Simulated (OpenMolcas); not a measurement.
# Single-point calculation of SnH4

SnH4, computed with HF/ANO-RCC-MB, RHF, DKH2 (OpenMolcas 26.06).

The geometry comes from this level: GFN2-xTB.

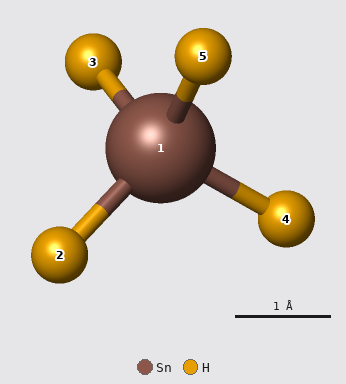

Figure 1. The structure (ball-and-stick view, seen at a tilt; atoms are numbered from 1 in the order of the input). Sticks mark near contacts. Bond lengths as drawn: H–Sn 1.64 Å.

Input
```
&GATEWAY
Coord
5
angstrom
Sn      -0.000070       0.000000      -0.000210
H        0.791560      -0.820710       1.176480
H       -1.503540       0.387910       0.523460
H       -0.111570      -0.937060      -1.339770
H        0.823620       1.369850      -0.359960
Basis=ANO-RCC-MB
Group=NoSym
&SEWARD
&SCF
PrOrbitals=1 1
```

Machine: 1 thread of Arm Neoverse V1, 24 GiB of memory available, shared host.

Run as:
```bash
export MOLCAS_MEM=1860
pymolcas step1.input > step1.log
```

Log
```
--- Start Module: gateway ---

                                              &GATEWAY

                       available to each process: 1.9 GB of memory, 1 thread

++    Symmetry information:
      ---------------------

                    Character Table for C1

                             E
                    a        1  x, y, xy, Rz, z, xz, Ry, yz, Rx, I
--

++    Basis set information:
      ----------------------

      Basis set label: SN.ANO-RCC...5S4P2D.

      Electronic valence basis set:
      ------------------
      Associated Effective Charge  50.000000 au
      Associated Actual Charge     50.000000 au
      Nuclear Model: Point charge

      Shell  nPrim  nBasis  Cartesian Spherical Contaminant
         s      22       5        X
         p      19       4        X
         d      13       2                 X

      Basis set label: H.ANO-RCC...1S.

      Electronic valence basis set:
      ------------------
      Associated Effective Charge   1.000000 au
      Associated Actual Charge      1.000000 au
      Nuclear Model: Point charge

      Shell  nPrim  nBasis  Cartesian Spherical Contaminant
         s       8       1        X
--

++    Molecular structure info:
      -------------------------

                    ************************************************
                    **** Cartesian Coordinates / bohr, angstrom ****
                    ************************************************

     Center  Label                x              y              z                     x              y              z
        1      SN1             -0.000132       0.000000      -0.000397             -0.000070       0.000000      -0.000210
        2      H2               1.495832      -1.550917       2.223225              0.791560      -0.820710       1.176480
        3      H3              -2.841279       0.733044       0.989196             -1.503540       0.387910       0.523460
        4      H4              -0.210837      -1.770787      -2.531798             -0.111570      -0.937060      -1.339770
        5      H5               1.556416       2.588641      -0.680226              0.823620       1.369850      -0.359960

                    ***************************************
                    *    InterNuclear Distances / bohr    *
                    ***************************************

               1 SN1           2 H2            3 H3            4 H4            5 H5
    1 SN1      0.000000
    2 H2       3.096409        0.000000
    3 H3       3.096572        5.054684        0.000000
    4 H4       3.096462        5.056808        5.058240        0.000000
    5 H5       3.096139        5.056643        5.056672        5.055306        0.000000

                    *******************************************
                    *    InterNuclear Distances / angstrom    *
                    *******************************************

               1 SN1           2 H2            3 H3            4 H4            5 H5
    1 SN1      0.000000
    2 H2       1.638549        0.000000
    3 H3       1.638636        2.674824        0.000000
    4 H4       1.638577        2.675948        2.676705        0.000000
    5 H5       1.638406        2.675860        2.675876        2.675153        0.000000
--

            Nuclear Potential Energy             65.77785175 au

--- Stop Module: gateway /rc=_RC_ALL_IS_WELL_ ---

--- Start Module: seward ---

                                              &SEWARD

                       available to each process: 1.9 GB of memory, 1 thread

               SEWARD will generate:
                  Multipole Moment integrals up to order  2
                  Kinetic Energy integrals
                  Nuclear Attraction integrals (point charge)
                  One-Electron Hamiltonian integrals
                  Velocity integrals
                  Relativistic Douglas-Kroll-Hess integrals:
                    - Parametrization         : EXP
                    - DKH order of Hamiltonian: 2
                    - DKH order of Properties : 0
                         - multipole moment operators
                         - electric potential operators
                         - contact operators
                  Orbital angular momentum around ( -0.0001  -0.0000  -0.0004 )
                  Velocity quadrupole around ( -0.0001  -0.0000  -0.0004 )
                  Atomic mean-field integrals
                  Two-Electron Repulsion integrals

                   Integrals are discarded if absolute value <: 1.00E-14
                   Integral cutoff threshold is set to       <: 1.00E-16

            Nuclear Potential Energy             65.77785175 au

      Basis set specifications :
      Symmetry species         a
      Basis functions           31

--- Stop Module: seward /rc=_RC_ALL_IS_WELL_ ---
--- Module seward spent 1 second ---

--- Start Module: scf ---

                                                &SCF

                       available to each process: 1.9 GB of memory, 1 thread

++    Input section:
      --------------

      Header of the integral files:

      Cartesian coordinates in angstrom:
      -----------------------------------------------------
      No.  Label        X            Y            Z
      -----------------------------------------------------
       1   SN1       -0.00007000   0.00000000  -0.00021000
       2   H2         0.79156000  -0.82071000   1.17648000
       3   H3        -1.50354000   0.38791000   0.52346000
       4   H4        -0.11157000  -0.93706000  -1.33977000
       5   H5         0.82362000   1.36985000  -0.35996000
      -----------------------------------------------------
      Nuclear repulsion energy =   65.77785175
--

++    Orbital specifications:
      -----------------------

      Symmetry species               1
                                     a
      Frozen orbitals                0
      Occupied orbitals             27
      Secondary orbitals             4
      Deleted orbitals               0
      Total number of orbitals      31
      Number of basis functions     31
--

      Molecular charge                           0.000

++    Optimization specifications:
      ----------------------------

      SCF Algorithm: Conventional
      Minimized density differences are used
      Number of density matrices in core                 5
      Maximum number of NDDO SCF iterations            400
      Maximum number of HF SCF iterations              400
      Threshold for SCF energy change             1.00E-09
      Threshold for density matrix                1.00E-04
      Threshold for Fock matrix                   1.50E-04
      Threshold for linear dependence             1.00E-09
      Threshold at which DIIS is turned on        1.50E-01
      Maximum depth in the DIIS procedure                5
      Maximum depth in the BFGS Hessian update          30
      Threshold at which QNR/C2DIIS is turned on  7.50E-02
      Threshold for Norm(delta) (QNR/C2DIIS)      1.00E-03
      All orbitals punched on: SCFORB
--

      Input vectors read from INPORB
      Orbital file label: *Guess orbitals

++ Convergence information
                                   SCF        iterations: Energy and convergence statistics

Iter     Tot. SCF        One-elec.       Two-elec.     Energy      Max Dij or  Max Fij      DNorm      TNorm      AccCon     Time
         Energy          Energy          Energy        Change      Delta Norm                                                in Sec.

 The total and one-electron energies are shifted by a value of      6000. a.u.

   1  -174.603972620 -2612.467852122  2372.086027753   0.00E+00    1.76E-01*   8.94E-02*    1.01E+01   5.37E+02   None         0.
   2  -174.643297287 -2615.405206212  2374.984057175  -3.93E-02*   2.52E-02*   1.30E-02*    5.97E-01   5.37E+02   EDIIS        0.
   3  -174.644333192 -2615.712044276  2375.289859335  -1.04E-03*   8.83E-04*   2.59E-03*    3.69E-02   5.37E+02   c2DIIS       0.
   4  -174.644372844 -2615.755314706  2375.333090112  -3.97E-05*   1.24E-04    1.11E-04     2.57E-03   5.37E+02   QNRc2DIIS    0.
   5  -174.644372905 -2615.752499602  2375.330274947  -6.07E-08*   2.87E-05    1.86E-05     7.30E-05   5.37E+02   QNRc2DIIS    0.
   6  -174.644372907 -2615.752092845  2375.329868189  -1.99E-09*   2.28E-06    7.84E-07     2.53E-05   5.37E+02   QNRc2DIIS    0.
   7  -174.644372907 -2615.752121719  2375.329897063  -7.28E-12    5.91E-08    3.68E-08     2.15E-03   5.37E+02   QNRc2DIIS    0.

       Convergence after   7 Iterations
--

 *****************************************************************************************************************************
 *                                             SCF/KS-DFT Program, Final results                                             *
 *                                                       Final Results                                                       *
 *****************************************************************************************************************************

::    Total SCF energy                              -6174.6443729067
      One-electron energy                           -8615.7521217194
      Two-electron energy                            2375.3298970632
      Nuclear repulsion energy                         65.7778517495
      Kinetic energy (interpolated)                  7124.0923737571
      Virial theorem                                    0.8667271631
      Total spin, S(S+1)                                0.0000000000
      Total spin, S                                     0.0000000000
      Max non-diagonal density matrix element           0.0000000862
      Max non-diagonal Fock matrix element              0.0000000075

      All orbitals with orbital energies smaller than  E(LUMO)+0.5 are printed

++    Molecular orbitals:
      -------------------

      Title: SCF orbitals

      Molecular orbitals for symmetry species 1: a

          Some orbital energies have been scaled by powers of 10, the power is written right after the orbital index

          Orbital            1 (1)     2         3         4         5         6         7         8         9        10
          Energy         -107.7984 -166.3074 -149.1940 -149.1940 -149.1940  -33.6789  -27.9267  -27.9267  -27.9267  -19.0355
          Occ. No.          2.0000    2.0000    2.0000    2.0000    2.0000    2.0000    2.0000    2.0000    2.0000    2.0000

          Orbital           11        12        13        14        15        16        17        18        19        20
          Energy          -19.0355  -19.0355  -19.0355  -19.0355   -6.0174   -4.1897   -4.1897   -4.1897   -1.4495   -1.4495
          Occ. No.          2.0000    2.0000    2.0000    2.0000    2.0000    2.0000    2.0000    2.0000    2.0000    2.0000

          Orbital           21        22        23        24        25        26        27        28        29        30
          Energy           -1.4495   -1.4424   -1.4424   -0.7492   -0.4891   -0.4890   -0.4889    0.2640    0.2642    0.2646
          Occ. No.          2.0000    2.0000    2.0000    2.0000    2.0000    2.0000    2.0000    0.0000    0.0000    0.0000

          Orbital           31
          Energy            0.2779
          Occ. No.          0.0000

--

++    Molecular charges:
      ------------------

      Mulliken charges per centre and basis function type
      ---------------------------------------------------

                SN1     H2      H3      H4      H5
      1s       2.0000  1.0846  1.0845  1.0845  1.0846
      2s       2.0000  0.0000  0.0000  0.0000  0.0000
      2px      2.0000  0.0000  0.0000  0.0000  0.0000
      2pz      2.0000  0.0000  0.0000  0.0000  0.0000
      2py      2.0000  0.0000  0.0000  0.0000  0.0000
      3s       2.0000  0.0000  0.0000  0.0000  0.0000
      3px      2.0000  0.0000  0.0000  0.0000  0.0000
      3pz      2.0000  0.0000  0.0000  0.0000  0.0000
      3py      2.0000  0.0000  0.0000  0.0000  0.0000
      4s       2.0001  0.0000  0.0000  0.0000  0.0000
      3d2+     2.0000  0.0000  0.0000  0.0000  0.0000
      3d1+     2.0000  0.0000  0.0000  0.0000  0.0000
      3d0      2.0000  0.0000  0.0000  0.0000  0.0000
      3d1-     2.0000  0.0000  0.0000  0.0000  0.0000
      3d2-     2.0000  0.0000  0.0000  0.0000  0.0000
      4px      1.9996  0.0000  0.0000  0.0000  0.0000
      4pz      1.9996  0.0000  0.0000  0.0000  0.0000
      4py      1.9996  0.0000  0.0000  0.0000  0.0000
      5s       1.2018  0.0000  0.0000  0.0000  0.0000
      4d2+     1.9974  0.0000  0.0000  0.0000  0.0000
      4d1+     1.9975  0.0000  0.0000  0.0000  0.0000
      4d0      1.9976  0.0000  0.0000  0.0000  0.0000
      4d1-     1.9955  0.0000  0.0000  0.0000  0.0000
      4d2-     1.9967  0.0000  0.0000  0.0000  0.0000
      5px      0.8255  0.0000  0.0000  0.0000  0.0000
      5pz      0.8255  0.0000  0.0000  0.0000  0.0000
      5py      0.8254  0.0000  0.0000  0.0000  0.0000
      Total   49.6617  1.0846  1.0845  1.0845  1.0846

      N-E      0.3383 -0.0846 -0.0845 -0.0845 -0.0846

      Total electronic charge=   54.000000

      Total            charge=   -0.000000
--

++    Static properties:
      ------------------

      LoProp Charges per center

                   SN1      H2       H3       H4       H5
      Nuclear     50.0000   1.0000   1.0000   1.0000   1.0000
      Electronic -49.7189  -1.0703  -1.0703  -1.0702  -1.0703

      Total        0.2811  -0.0703  -0.0703  -0.0702  -0.0703
--

++    Natural Bond Order analysis
      ---------------------------
      Based on LoProp computed density
      -------------------------------------------------------------------------------------
      Atom A       Atom B       Bond Order
      -------------------------------------------------------------------------------------
      NBO located      0.995 non-bonded electrons on atom SN1
      NBO located      1.010 non-bonded electrons on atom SN1
      NBO located      1.010 non-bonded electrons on atom SN1
      NBO located      1.010 non-bonded electrons on atom SN1
      NBO located      0.997 non-bonded electrons on atom SN1
      NBO located      0.997 non-bonded electrons on atom SN1
      NBO located      0.997 non-bonded electrons on atom SN1
      NBO located      1.000 non-bonded electrons on atom SN1
      NBO located      1.000 non-bonded electrons on atom SN1
      NBO located      1.000 non-bonded electrons on atom SN1
      NBO located      1.000 non-bonded electrons on atom SN1
      NBO located      1.000 non-bonded electrons on atom SN1
      NBO located      1.000 non-bonded electrons on atom SN1
      NBO located      1.000 non-bonded electrons on atom SN1
      NBO located      1.000 non-bonded electrons on atom SN1
      NBO located      1.000 non-bonded electrons on atom SN1
      NBO located      1.000 non-bonded electrons on atom SN1
      NBO located      1.000 non-bonded electrons on atom SN1
      NBO located      1.000 non-bonded electrons on atom SN1
      NBO located      1.000 non-bonded electrons on atom SN1
      NBO located      1.000 non-bonded electrons on atom SN1
      NBO located      1.000 non-bonded electrons on atom SN1
      NBO located      1.000 non-bonded electrons on atom SN1
      The remaining    5.439 electrons are to be considered as diffuse
--

++    Molecular properties:
      ---------------------

      Charge (e):
                      =   -0.0000
      Dipole Moment (debye):
      Origin of the operator (angstrom)=   -0.0001   -0.0000   -0.0002
                   X= -6.2435E-04               Y= -1.5298E-04               Z= -1.1634E-03           Total=  1.3292E-03
      Quadrupole Moment (debye*angstrom):
      Origin of the operator (angstrom)=   -0.0001   -0.0000   -0.0002
                  XX= -3.4841E+01              XY= -7.7114E-05              XZ=  1.2721E-03              YY= -3.4842E+01
                  YZ=  6.9914E-04              ZZ= -3.4843E+01
      In traceless form (debye*angstrom)
                  XX=  1.4821E-03              XY= -1.1567E-04              XZ=  1.9081E-03              YY=  5.5381E-04
                  YZ=  1.0487E-03              ZZ= -2.0359E-03
--

--- Stop Module: scf /rc=_RC_ALL_IS_WELL_ ---

.##################.
.# Happy landing! #.
.##################.

    Timing: Wall=2.70 User=2.11 System=0.58
```

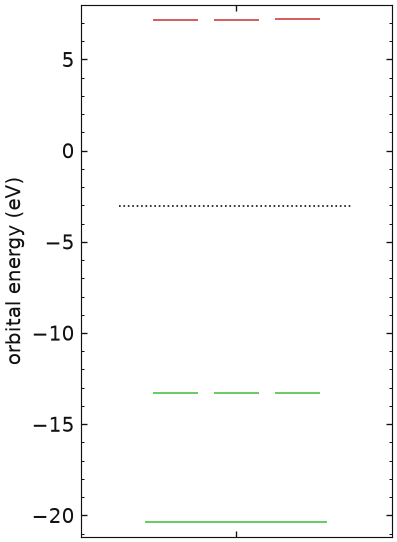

Figure 2. Orbital energies near the frontier; the dotted line parts filled from empty levels, and levels within 0.02 eV of each other stand side by side. Highest filled −13.30 eV, lowest empty 7.18 eV, 20.48 eV apart.

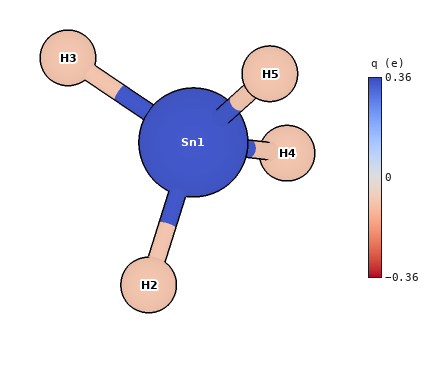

Figure 3. Mulliken charges, as the colour of each atom (ball-and-stick view, seen at a tilt; atoms are numbered from 1 in the order of the input). By element: Sn +0.34 and H −0.08 e.

Summary

| quantity | value |
| --- | --- |
| outcome | converged |
| total energy | −6174.644373 hartree |
| basis functions | 31 |
| HOMO | −13.30 eV |
| LUMO | 7.18 eV |
| dipole moment | 0.00 debye |
| wall time | 2.9 s |
| peak memory | 0.42 GiB |
